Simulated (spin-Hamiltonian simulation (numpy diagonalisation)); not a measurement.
# Zero-field µSR signal of a muon near ¹⁹F

Without an applied field, a muon's spin precesses in the fields of nearby nuclear moments. The curve is computed for a muon at rest with two ¹⁹F nuclei 1.07 Å away that it sees at an angle of 104°, averaged over a powder.

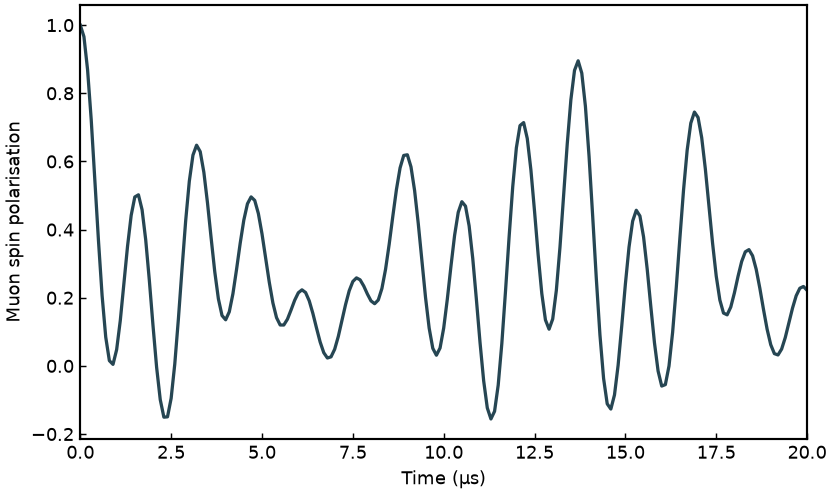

The polarisation first falls to 0.00 at 0.9 µs. The beat pattern contains several frequencies, the strongest near 0.66 and 0.58 MHz. They scale with the dipolar frequency (μ₀/4π) h γ_μ γ_n / r³, 0.295 MHz for the ¹⁹F nuclei, and so with 1/r³: the signal measures the distance to them. For this arrangement of nuclei a share of 0.29 doesn't oscillate.
